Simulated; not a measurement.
# Band gap in an electric field: 1T-PbCl₂ three layers, AA

Runs of 1T-PbCl₂ three layers, AA, by PBE; each point is a run of its own. Spin–orbit coupling is left out, which changes the bands of Pb strongly.

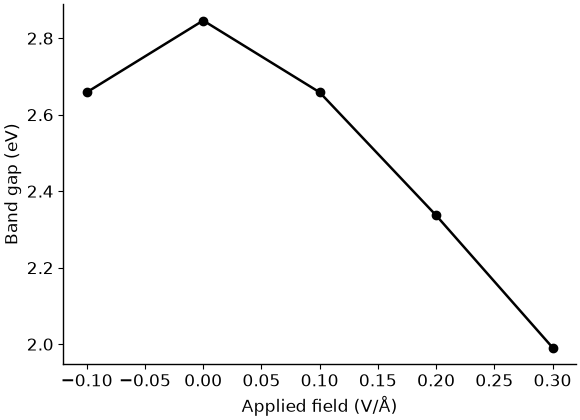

Without a field the gap is 2.85 eV; at 0.3 V/Å it is 1.99 eV.

Values given without a source come from calculations.

Wall times in the study that this comes from, which may hold more runs than are used here (PBE-D3(BJ), PbCl2, 9 atoms, k-mesh 18×18×1, cutoff 420 eV), all on 4 threads of Intel Xeon at 2.50GHz (Skylake/Cascade Lake), shared host:

| run | runs | wall time |
| --- | --- | --- |
| SCF, bands and DOS | 1 | 83 s |
| SCF and bands | 4 | 82 to 88 s each |
